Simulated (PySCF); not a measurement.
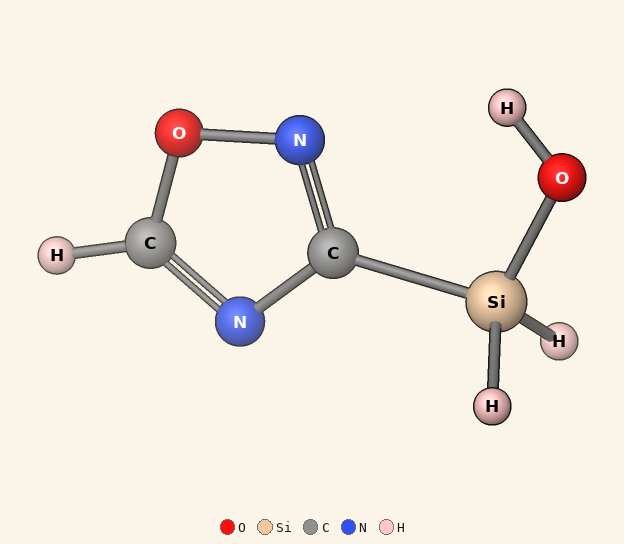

Atoms fade into the background with distance from the viewer. The computed structure is the end point of a PBE0-D3(BJ)/def2-SVP optimisation. No frequency run is at hand to confirm it as a minimum.

> List the symmetry elements and name the point group.

It has 1 mirror plane, so the point group is Cs. The group has 2 operations. The geometry is achiral, and symmetry allows a dipole moment.

Time and hardware: the PBE0-D3(BJ)/def2-SVP geometry optimisation behind this (11 atoms in its input) took 60 s of wall time on one thread of Arm Neoverse V1, with a peak memory of 0.49 GiB. The host was shared, so the time is rough.
